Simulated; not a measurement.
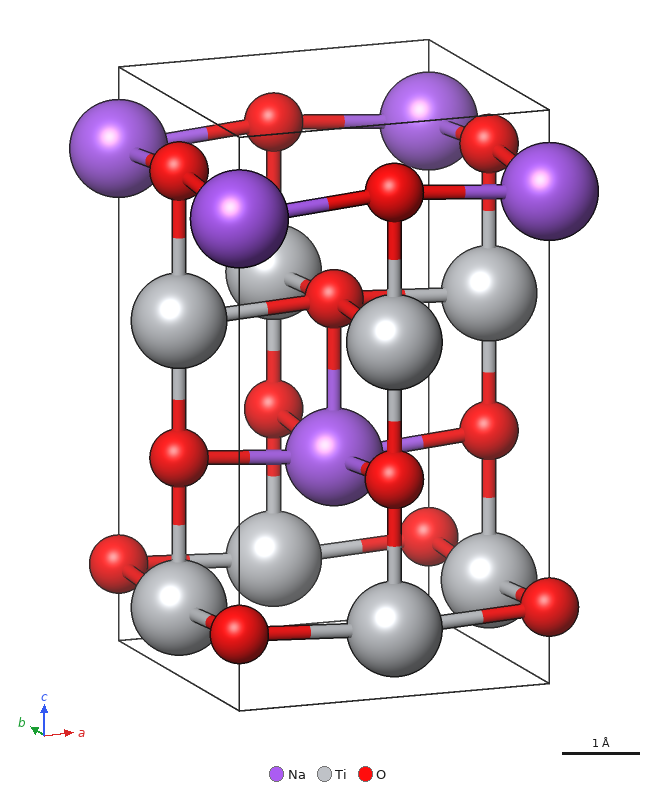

The image is a ball-and-stick drawing of a crystal, viewed slightly off an axis. Atoms at the boundary of the conventional unit cell (the box) are drawn once for each face, edge or corner they touch. Cell: a = 4.36 Å, b = 4.36 Å, c = 7.73 Å, α = 90.00°, β = 90.00°, γ = 90.00°.

Origin of the cell: a random cell made by a generator, so it need not be a real form of the compound. Earlier steps of the study, as a rule a relaxation of our own, may have changed the cell and positions, so they can lie some per cent off the listed ones. It went into a calculation with the program.

### State composition, symmetry and coordination.

The solid is NaTi$_{2}$O$_{3}$. The lattice is body-centred tetragonal and the space group I4mm (No. 107). Content of the cell: 2 Na, 4 Ti, 6 O (Z = 2). The Na atoms are each bonded to five O in a distorted square pyramidal arrangement at about 2.1 to 2.2 Å. Ti bonds to four O in a distorted square planar arrangement at about 1.8 to 2.2 Å. O takes two kinds of site: 4b with two Na and two Ti in a distorted square planar arrangement (about 2.2 Å to Na, 1.8 to 2.0 Å to Ti); 2a with four Ti and one Na in a square pyramidal arrangement (about 2.2 Å to Ti, 2.1 Å to Na). Not all metal-metal contacts are counted. The bonds build a three-dimensional framework.

Computational set-up: DFT PBE, scalar-relativistic, plane waves, PAW, 420 eV cutoff, k-points about 0.17 Å⁻¹ apart, Gaussian smearing of 0.1 eV, no spin polarisation.

### Is it conducting or gapped at this level?

A metal: bands cross the Fermi level.

### What charge does Bader's analysis assign to each element?

Na +0.79 e; Ti +1.47 e; O -1.33 to -1.20 e.

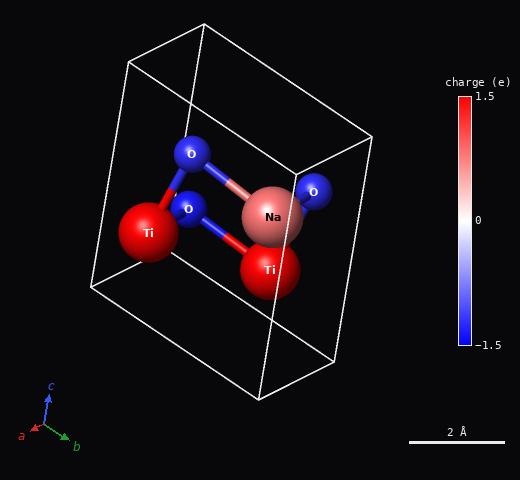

The atoms coloured by those charges. The run's cell of 6 atoms is drawn in a reduced setting, so axes and origin can differ from the first picture.

### Is the structure in equilibrium?

Yes. All forces vanish to within 0.01 eV/Å. The pressure is 0.0 GPa, close to zero.

Time and hardware: the PBE single point behind this (6 atoms in its input) needed 5.4 min of wall time on one thread of Intel Xeon at 2.5 GHz (Skylake/Cascade Lake), with a peak memory of 0.82 GiB. Command: `dft run input.yaml --threads 1 --pin off --max-ram 2560MiB --backend cpu --events-out ev --progress --plain --runs-dir out`. The host was shared, and the program was a development build.
